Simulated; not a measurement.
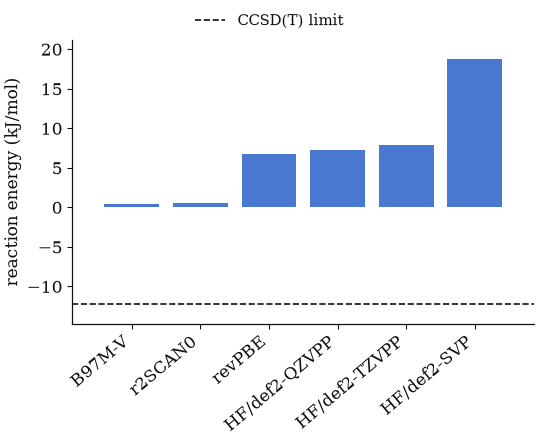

Electronic reaction energy of C₂H₄F₂O (OC(F)CF) + C₂H₄F₂ (CC(F)F) → C₄H₆F₄ (FCC(F)CC(F)F) + H₂O (O) (SMILES in brackets) at several levels (functionals in def2-TZVPP unless a basis is named), isolated molecules at PBE0-D4 triple-zeta geometries, minima by their frequencies, no zero-point or thermal terms. The line is frozen-core CCSD(T) at the basis limit (MP2 extrapolated from triple and quadruple zeta, plus CCSD(T) less MP2 in a smaller set). No dispersion term is added to r2SCAN0 and revPBE. The distance of HF/def2-SVP to the limit includes basis error. The limit lies 4.7 kJ/mol from CCSD(T)/def2-TZVPP, so the line itself is uncertain by a part of that.

Question: Which level comes closest to the line (CCSD(T) limit), and which misses most?

Answer: Closest B97M-V (0.4 kJ/mol), against −12.3 kJ/mol; farthest HF/def2-SVP (18.7 kJ/mol).

Question: Give the values.

Answer:
```csv
level,kJ/mol,less CCSD(T) limit
B97M-V,0.4,12.7
r2SCAN0,0.6,12.9
revPBE,6.8,19.1
HF/def2-QZVPP,7.2,19.5
HF/def2-TZVPP,7.9,20.2
HF/def2-SVP,18.7,31.0
CCSD(T) limit,−12.3,0.0
```

Note: one conformer of each flexible molecule.
